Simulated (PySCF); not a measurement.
# C₃HF₆N (SMILES N=C(C(F)(F)F)C(F)(F)F): what the fields show

Input

```
{"job": {"kind": "nmr", "xc": "PBE0", "basis": "pcSseg-2"}, "charge": 0, "multiplicity": 1}
N     -0.185526     1.448312    -0.889045
C     -0.004026     0.387785    -0.250327
C      1.411130    -0.173734    -0.119262
F      2.227866     0.365373    -1.004301
F      1.888388     0.076042     1.102746
F      1.409378    -1.497634    -0.295889
C     -1.120146    -0.408309     0.428439
F     -1.424853    -1.491087    -0.285132
F     -2.221286     0.338286     0.524386
F     -0.772962    -0.797191     1.650846
H     -1.168473     1.724593    -0.877213
```

Launched as:

```sh
OMP_NUM_THREADS=1 python probes_run.py task.json out
```

Geometry: PBE0-D3(BJ)/def2-TZVP.

Computed with PBE0/pcSseg-2, SCF density, gas phase, non-relativistic (PySCF 2.14.0).

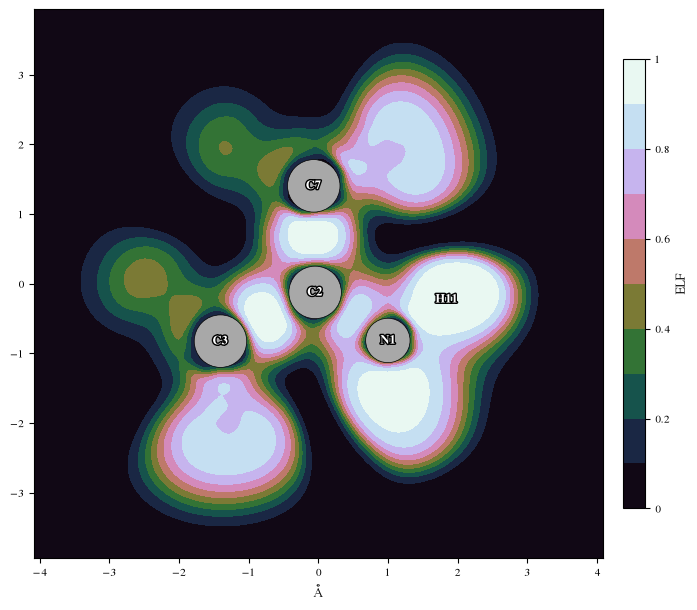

Figure 1. ELF on the plane of atoms N1, C2 and C7. Grey discs cover the atomic cores.

> What do the fields say about this system?

Atoms in the plane: N, C and H. C–N (1.25 Å): the ELF peaks at about 0.90 between the atoms: a short, multiple covalent bond. C–C (1.53 Å): the ELF peaks at about 1 between the atoms, as expected for a shared electron pair. N–H (1.02 Å): the ELF climbs to about 1 towards the hydrogen, as it does in any bond to H (an ordinary covalent bond to hydrogen). The ELF also peaks beside F4, N1 and F9, away from the bonds: lone-pair regions.

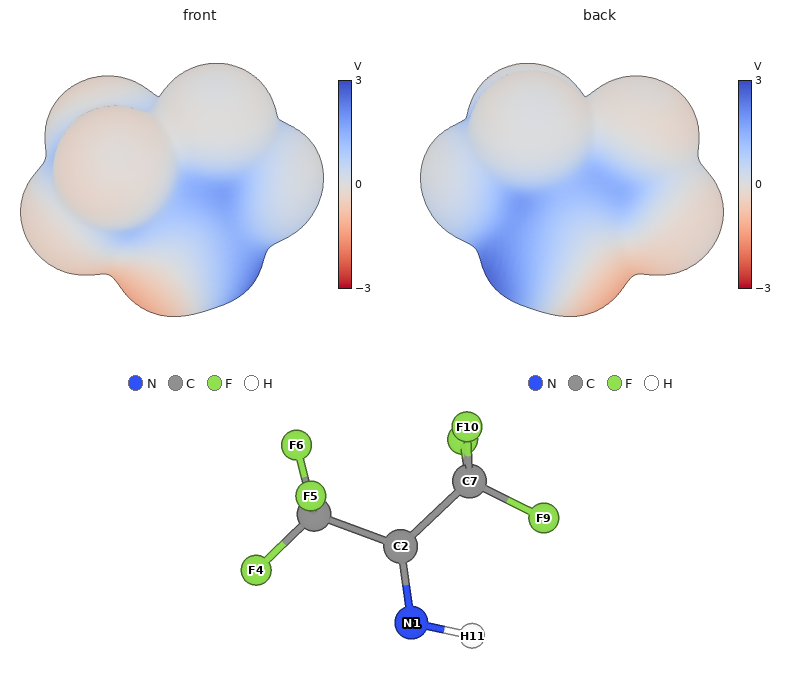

Figure 2. The electrostatic potential painted on the density surface at 0.002 e/bohr³, seen from the front and from behind; red is negative and blue positive. The bare structure is drawn below in the same view.

> Describe the electrostatic potential map.

The most negative region (about −1.1 V) lies over N1, the most positive (about +2.4 V) over H11. N1 is a likely acceptor of a hydrogen bond.

Time and hardware: the PBE0/pcSseg-2 NMR shielding run behind this (11 atoms in its input) needed 74 s (wall time) on one thread of Arm Neoverse V2, with a peak memory of 1.6 GiB. The host was shared with other jobs, which can slow a run.
